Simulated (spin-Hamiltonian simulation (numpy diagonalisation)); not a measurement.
# A muon and two ¹⁹F nuclei

Without an applied field, a muon's spin precesses in the fields of nearby nuclear moments. The curve is computed for a muon at rest with two ¹⁹F nuclei 1.11 Å away that it sees at an angle of 167°, averaged over a powder.

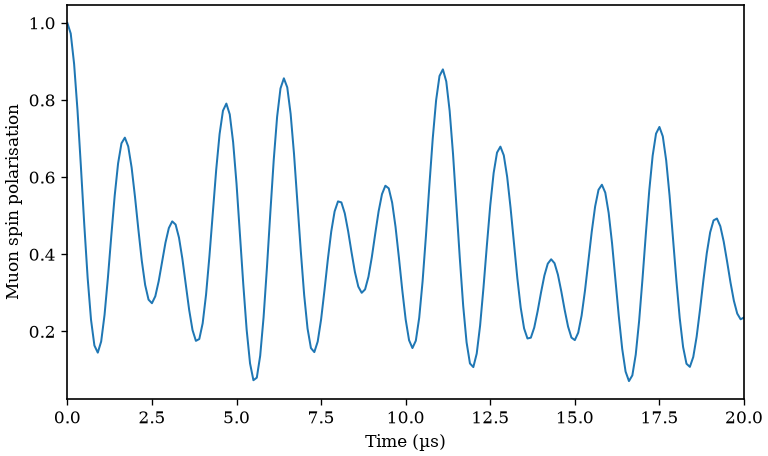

The polarisation first falls to 0.15 at 0.9 µs. Several frequencies overlap in the signal; the strongest parts are near 0.63 and 0.46 MHz. They scale with the dipolar frequency (μ₀/4π) h γ_μ γ_n / r³, 0.265 MHz for the ¹⁹F nuclei, and so with 1/r³: the signal measures the distance to them. For this arrangement of nuclei a share of 0.46 doesn't oscillate. The whole curve is multiplied by a slow Gaussian damping (0.041 µs⁻¹) that stands for all other nuclei, so it tends to zero at long times.
